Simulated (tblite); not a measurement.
# A workflow on CH7FOSi2 (SMILES F[SiH2]CO[SiH3])

Aim: a geometry optimisation (GFN2-xTB), then vibrational wavenumbers, then the response to a field, then the charge distribution of CH7FOSi2. The job is set up through a Python script.

The results are computed with tblite 0.8.0.

### 1 The system as given

CH7FOSi2 has 12 atoms, charge 0, and is taken as a singlet. As SMILES, `F[SiH2]CO[SiH3]`. Geometry: a GFN2-xTB relaxation, a rough one for these elements and not checked as a minimum. The run starts from this shape.

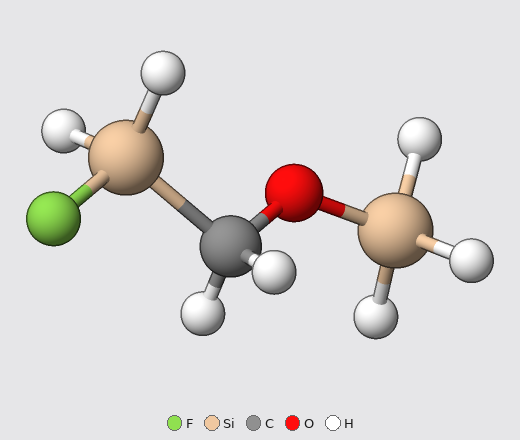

Viewed from a chosen angle; fluorine green, silicon light orange, carbon grey, oxygen red, hydrogen white.

### 2 A geometry optimisation at GFN2-xTB (run 1)

Input file script.py:

```python
import json
import numpy as np
from tblite.interface import Calculator
from scipy.optimize import minimize

symbols = ["F", "Si", "C", "O", "Si", "H", "H", "H", "H", "H", "H", "H"]
numbers = np.array([9, 14, 6, 8, 14, 1, 1, 1, 1, 1, 1, 1])
positions = np.array([  # bohr
    [-3.888830, 4.019731, 2.810174],
    [-1.041466, 3.213857, 2.055814],
    [-1.292138, 0.146832, 0.204487],
    [1.197538, -0.559151, -0.455651],
    [2.140587, -3.010277, -2.030397],
    [0.277336, 2.862255, 4.440989],
    [-0.085699, 5.268556, 0.502100],
    [-2.427977, 0.354834, -1.514521],
    [-2.168631, -1.370713, 1.308182],
    [1.051009, -3.045709, -4.579184],
    [4.840420, -2.518835, -1.979186],
    [1.397812, -5.361380, -0.762826],
])

calc = Calculator("GFN2-xTB", numbers, positions, charge=0, uhf=0)
calc.set("verbosity", 0)
calc.set("accuracy", 0.1)
last, frames, energies, grads = [None], [], [], []

def fun(x):
    calc.update(x.reshape(-1, 3))
    last[0] = calc.singlepoint(last[0])
    return float(last[0].get('energy')), last[0].get('gradient').ravel()

def show(x):
    e, g = fun(x)
    frames.append(x.reshape(-1, 3).tolist())
    energies.append(e)
    grads.append(g.reshape(-1, 3).tolist())
    print(f"{len(energies) - 1:4d} {e:16.9f} {np.abs(g).max():12.3e} {np.linalg.norm(g):12.3e}")

print("step      energy/Eh       max grad     grad norm")
show(positions.ravel())
opt = minimize(fun, positions.ravel(), jac=True, method="BFGS", callback=show, options={"gtol": 0.0001, "maxiter": 500})
print("converged:", opt.success, "-", opt.message)
fun(opt.x)
sp = last[0]
final = opt.x.reshape(-1, 3)
print("final geometry (angstrom)")
for s, p in zip(symbols, final * 0.529177210903):
    print(f"{s:<2} {p[0]:12.6f} {p[1]:12.6f} {p[2]:12.6f}")
print(f"E(total): {sp.get('energy') * 627.5095:.8f} kcal/mol")
eps = np.atleast_2d(sp.get("orbital-energies")) * 27.211386
occ = np.atleast_2d(sp.get("orbital-occupations"))
filled = occ.sum(axis=0) if eps.shape[0] == 1 else occ[0]
homo = np.nonzero(filled > 0.5)[0].max()
print(f"HOMO {eps[0, homo]:.4f} eV")
if homo + 1 < eps.shape[1]:
    print(f"LUMO {eps[0, homo + 1]:.4f} eV, gap {eps[0, homo + 1] - eps[0, homo]:.4f} eV")
mu = sp.get("dipole") * 2.541746
print(f"Dipole moment: {np.linalg.norm(mu):.4f} D, components " + " ".join(f"{c:.4f}" for c in mu))
q = sp.get("charges")
print("Charges:", " ".join(f"{s}{i + 1}={c:+.4f}" for i, (s, c) in enumerate(zip(symbols, q))))
out = {k: np.asarray(sp.get(k)).tolist() for k in ("energy", "gradient", "charges", "dipole", "orbital-energies", "orbital-occupations")}
out.update(symbols=symbols, positions=(positions * 0.529177210903).tolist(), final=final.tolist(), frames=frames, step_energies=energies, grads=grads, success=bool(opt.success))
json.dump(out, open("results.json", "w"))
```

Launch:

```
$ python script.py
```

Log:

```text
step      energy/Eh       max grad     grad norm
   0    -18.079964610    4.447e-04    6.684e-04
   1    -18.079964933    1.975e-04    3.254e-04
   2    -18.079965058    8.228e-05    1.583e-04
converged: True - Optimization terminated successfully.
final geometry (angstrom)
F     -2.057947     2.127180     1.487114
Si    -0.551008     1.700710     1.087969
C     -0.683317     0.077589     0.108180
O      0.633359    -0.295928    -0.241140
Si     1.132541    -1.593011    -1.074405
H      0.146682     1.514642     2.350023
H     -0.045371     2.788038     0.265680
H     -1.284873     0.187750    -0.801444
H     -1.147640    -0.725293     0.692227
H      0.556236    -1.611694    -2.423132
H      2.561515    -1.332967    -1.047359
H      0.739803    -2.837016    -0.403723
E(total): -11345.34983363 kcal/mol
HOMO -11.0429 eV
LUMO -5.4556 eV, gap 5.5873 eV
Dipole moment: 0.9704 D, components 0.5999 -0.6262 -0.4354
Charges: F1=-0.2772 Si2=+0.5469 C3=-0.0125 O4=-0.4001 Si5=+0.5047 H6=-0.0502 H7=-0.0502 H8=+0.0169 H9=+0.0169 H10=-0.1004 H11=-0.0943 H12=-0.1004
```

Run time: 0.62 s. Hardware: 1 thread of Arm Neoverse V1, shared host.

Steps, from the record of the run:

```csv
step,energy from the first frame kept (eV),largest force (eV/Å)
0,0.0000,0.0237
1,0.0000,0.0104
2,0.0000,0.0053
```

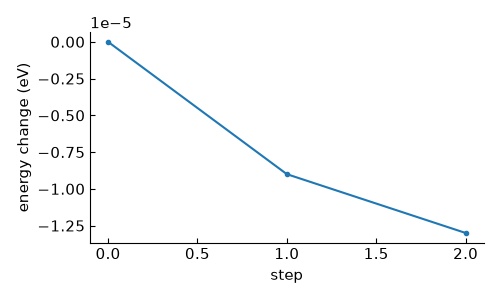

Energy along the run.

### 3 Vibrational wavenumbers at GFN2-xTB (run 2)

Input file input.xyz:

```xyz
12

F     -2.057947     2.127180     1.487114
Si    -0.551008     1.700710     1.087969
C     -0.683317     0.077589     0.108180
O      0.633359    -0.295928    -0.241140
Si     1.132541    -1.593011    -1.074405
H      0.146682     1.514642     2.350023
H     -0.045371     2.788038     0.265680
H     -1.284873     0.187750    -0.801444
H     -1.147640    -0.725293     0.692227
H      0.556236    -1.611694    -2.423132
H      2.561515    -1.332967    -1.047359
H      0.739803    -2.837016    -0.403723
```

Input file job.py:

```python
import json
import numpy as np
from tblite.interface import Calculator
from tblite.interface import symbols_to_numbers
from ase.data import atomic_masses

symbols = list(map(str, np.loadtxt("input.xyz", skiprows=2, usecols=0, dtype=str, ndmin=1)))
numbers = np.array(symbols_to_numbers(symbols))
positions = np.loadtxt("input.xyz", skiprows=2, usecols=(1, 2, 3), ndmin=2) / 0.5291772

calc = Calculator("GFN2-xTB", numbers, positions, charge=0, uhf=0)
calc.set("verbosity", 0)
calc.set("accuracy", 0.01)
res = calc.singlepoint()
h = 0.01  # bohr
n = positions.size
H, D = np.zeros((n, n)), np.zeros((n, 3))
for a in range(n):
    g, d = [], []
    for sign in (1, -1):
        x = positions.ravel().copy()
        x[a] += sign * h
        calc.update(x.reshape(-1, 3))
        y = calc.singlepoint()
        g.append(y.get('gradient').ravel())
        d.append(y.get('dipole'))
    H[a], D[a] = (g[0] - g[1]) / (2 * h), (d[0] - d[1]) / (2 * h)
mass = np.repeat(atomic_masses[numbers], 3)
H = (H + H.T) / 2 / np.sqrt(np.outer(mass, mass))
# project out translations and rotations
com = positions - atomic_masses[numbers] @ positions / atomic_masses[numbers].sum()
T = [np.tile(v, len(numbers)) for v in np.eye(3)] + [np.cross(com, v).ravel() for v in np.eye(3)]
U, sv, _ = np.linalg.svd((np.array(T) * np.sqrt(mass)).T)
Q = U[:, (sv > 1e-3 * sv.max()).sum():]
w, V = np.linalg.eigh(Q.T @ H @ Q)
freq = np.sign(w) * np.sqrt(np.abs(w)) * 5140.487
inten = (((Q @ V).T / np.sqrt(mass)) @ D) ** 2
inten = inten.sum(axis=1) * 974.88
print(f"E = {res.get('energy'):.8f} Eh, max gradient {np.abs(res.get('gradient')).max():.2e} Eh/bohr")
print("mode   frequency/cm^-1   IR/(km/mol)")
for i, (v, s) in enumerate(zip(freq, inten), 1):
    print(f"{i:4d} {v:14.2f} {s:14.3f}")
zpe = freq[freq > 0].sum() / 2 / 219474.63
print(f"imaginary modes: {(freq < -10).sum()}, zero-point energy {zpe:.6f} Eh = {zpe * 27.211386:.4f} eV")
out = {k: np.asarray(res.get(k)).tolist() for k in ("energy", "gradient", "charges", "dipole", "orbital-energies", "orbital-occupations")}
out.update(symbols=symbols, positions=(positions * 0.529177210903).tolist(), frequencies=freq.tolist(), intensities=inten.tolist(), zpe=zpe)
json.dump(out, open("results.json", "w"))
```

Launch:

```
$ python job.py
```

Log:

```text
E = -18.07996506 Eh, max gradient 8.20e-05 Eh/bohr
mode   frequency/cm^-1   IR/(km/mol)
   1          32.93          0.019
   2          57.07          6.332
   3          94.27          3.610
   4         163.77          1.916
   5         212.46         18.595
   6         224.27          3.163
   7         469.52         46.245
   8         551.63         35.571
   9         595.62         81.617
  10         620.60         79.088
  11         704.31        142.675
  12         743.27        195.793
  13         744.29         28.546
  14         761.15        184.107
  15         778.00         90.547
  16         791.51        235.662
  17         811.56         19.813
  18         820.81        633.615
  19         841.51        199.106
  20        1129.24        169.843
  21        1193.35         18.917
  22        1285.97          5.306
  23        1473.27          2.041
  24        2210.75        388.594
  25        2243.58        194.677
  26        2333.33        368.592
  27        2349.57         37.764
  28        2356.37        315.200
  29        2884.89         55.925
  30        2911.41         40.424
imaginary modes: 0, zero-point energy 0.073790 Eh = 2.0079 eV
```

It took 0.6 s on 1 thread of Arm Neoverse V1, shared host.

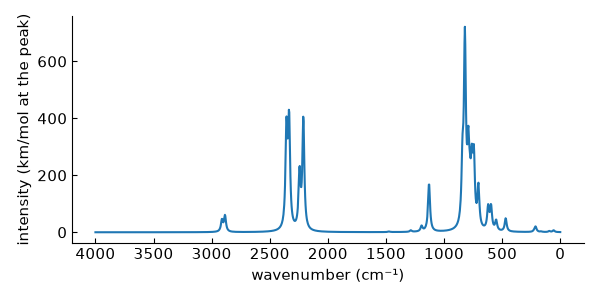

Harmonic infrared spectrum, unscaled, lines broadened by 10 cm⁻¹.

### 4 The response to a field at GFN2-xTB (run 3)

Input file molecule.xyz:

```xyz
12

F     -2.057947     2.127180     1.487114
Si    -0.551008     1.700710     1.087969
C     -0.683317     0.077589     0.108180
O      0.633359    -0.295928    -0.241140
Si     1.132541    -1.593011    -1.074405
H      0.146682     1.514642     2.350023
H     -0.045371     2.788038     0.265680
H     -1.284873     0.187750    -0.801444
H     -1.147640    -0.725293     0.692227
H      0.556236    -1.611694    -2.423132
H      2.561515    -1.332967    -1.047359
H      0.739803    -2.837016    -0.403723
```

Input file calc.py:

```python
# GFN2-xTB finite-field polarizability
import json
import numpy as np
from tblite.interface import Calculator
from tblite.library import ffi
from tblite.interface import symbols_to_numbers

symbols = list(map(str, np.loadtxt("molecule.xyz", skiprows=2, usecols=0, dtype=str, ndmin=1)))
numbers = np.array(symbols_to_numbers(symbols))
positions = np.loadtxt("molecule.xyz", skiprows=2, usecols=(1, 2, 3), ndmin=2) / 0.5291772

def dipole(field):
    xtb = Calculator("GFN2-xTB", numbers, positions, charge=0, uhf=0)
    xtb.set("verbosity", 0)
    xtb.set("accuracy", 0.01)
    xtb.add("electric-field", ffi.new("double[3]", list(field)))
    return xtb.singlepoint()

F = 0.001  # field step, atomic units
sp = dipole([0.0, 0.0, 0.0])
alpha = np.array([(dipole(F * v).get('dipole') - dipole(-F * v).get('dipole')) / (2 * F) for v in np.eye(3)])
print(f"E = {sp.get('energy'):.8f} Eh")
print("polarizability tensor (bohr^3)")
for row in alpha:
    print("".join(f"{v:12.4f}" for v in row))
w = np.linalg.eigvalsh((alpha + alpha.T) / 2)
print("principal values", np.round(w, 3), " isotropic %.3f" % w.mean())
out = {k: np.asarray(sp.get(k)).tolist() for k in ("energy", "gradient", "charges", "dipole", "orbital-energies", "orbital-occupations")}
out.update(symbols=symbols, positions=(positions * 0.529177210903).tolist(), alpha=alpha.tolist())
json.dump(out, open("results.json", "w"))
```

Launch:

```
$ python calc.py
```

Log:

```text
E = -18.07996506 Eh
polarizability tensor (bohr^3)
     58.2631     -6.7730     -4.7319
     -6.7734     64.2324      8.2882
     -4.7321      8.2878     57.1539
principal values [51.664 53.953 74.032]  isotropic 59.883
```

Run time: 0.22 s. Hardware: 1 thread of Arm Neoverse V1, shared host.

### 5 The charge distribution at GFN2-xTB (run 4)

Input file geom.xyz:

```xyz
12

F     -2.057947     2.127180     1.487114
Si    -0.551008     1.700710     1.087969
C     -0.683317     0.077589     0.108180
O      0.633359    -0.295928    -0.241140
Si     1.132541    -1.593011    -1.074405
H      0.146682     1.514642     2.350023
H     -0.045371     2.788038     0.265680
H     -1.284873     0.187750    -0.801444
H     -1.147640    -0.725293     0.692227
H      0.556236    -1.611694    -2.423132
H      2.561515    -1.332967    -1.047359
H      0.739803    -2.837016    -0.403723
```

Input file job.py:

```python
import json
import numpy as np
from tblite.interface import Calculator
from tblite.interface import symbols_to_numbers

symbols = list(map(str, np.loadtxt("geom.xyz", skiprows=2, usecols=0, dtype=str, ndmin=1)))
numbers = np.array(symbols_to_numbers(symbols))
positions = np.loadtxt("geom.xyz", skiprows=2, usecols=(1, 2, 3), ndmin=2) / 0.5291772

def energy(solvent=None):
    calc = Calculator("GFN2-xTB", numbers, positions, charge=0, uhf=0)
    calc.set("verbosity", 0)
    if solvent:
        calc.add("alpb-solvation", solvent)
    return calc.singlepoint()

sp = energy()
solvents = ["ether", "dioxane", "methanol", "nitromethane", "octanol", "hexadecane"]
runs = [energy(s) for s in solvents]
print(f"gas phase: E = {sp.get('energy'):.8f} Eh, dipole {np.linalg.norm(sp.get('dipole')) * 2.541746:.3f} D")
print("solvent          dG(solv)/kcal/mol   dipole/D")
for s, x in zip(solvents, runs):
    print(f"{s:<14} {(x.get('energy') - sp.get('energy')) * 627.5095:12.4f} {np.linalg.norm(x.get('dipole')) * 2.541746:12.3f}")
out = {k: np.asarray(sp.get(k)).tolist() for k in ("energy", "gradient", "charges", "dipole", "orbital-energies", "orbital-occupations")}
out.update(symbols=symbols, positions=(positions * 0.529177210903).tolist(), state_energies=[float(x.get("energy")) for x in runs], state_dipoles=[float(np.linalg.norm(x.get("dipole"))) for x in runs])
json.dump(out, open("results.json", "w"))
```

Launch:

```
$ python job.py
```

Log:

```text
gas phase: E = -18.07996506 Eh, dipole 0.970 D
solvent          dG(solv)/kcal/mol   dipole/D
ether               -2.4197        0.933
dioxane             -2.8547        0.977
methanol            -1.8900        0.938
nitromethane        -0.7705        0.981
octanol             -1.9222        0.938
hexadecane          -0.5045        0.999
```

Wall time 0.22 s (1 thread of Arm Neoverse V1, shared host).

Atomic charges (e):

```csv
atom,Mulliken
F1,-0.277
Si2,+0.547
C3,-0.013
O4,-0.400
Si5,+0.505
H6,-0.050
H7,-0.050
H8,+0.017
H9,+0.017
H10,-0.100
H11,-0.094
H12,-0.100
```

### 6 Results

| quantity | value |
| --- | --- |
| run 1, GFN2-xTB: total energy at the end | -18.07997 Eh |
| run 1, GFN2-xTB: dipole moment | 0.97 D |
| run 1, GFN2-xTB: HOMO energy | -11.04 eV |
| run 1, GFN2-xTB: LUMO energy | -5.46 eV |
| run 1, GFN2-xTB: HOMO–LUMO gap | 5.59 eV |
| run 2, GFN2-xTB: largest force on an atom | 0.005 eV/Å |
| run 2, GFN2-xTB: lowest harmonic wavenumber | 33 cm⁻¹ |
| run 2, GFN2-xTB: highest harmonic wavenumber | 2911 cm⁻¹ |
| run 2, GFN2-xTB: zero-point energy | 193.7 kJ/mol |
| run 3, GFN2-xTB: mean static polarisability | 59.9 bohr³ |

**Reading.** The optimisation (run 1, GFN2-xTB) took 2 steps and changed the energy by -0.000 eV. All 30 modes are real, so the shape is a minimum at this level. Mulliken charges (run 2, GFN2-xTB) run from -0.40 on O4 to +0.55 on Si2. Mulliken charges (run 3, GFN2-xTB) run from -0.40 on O4 to +0.55 on Si2.
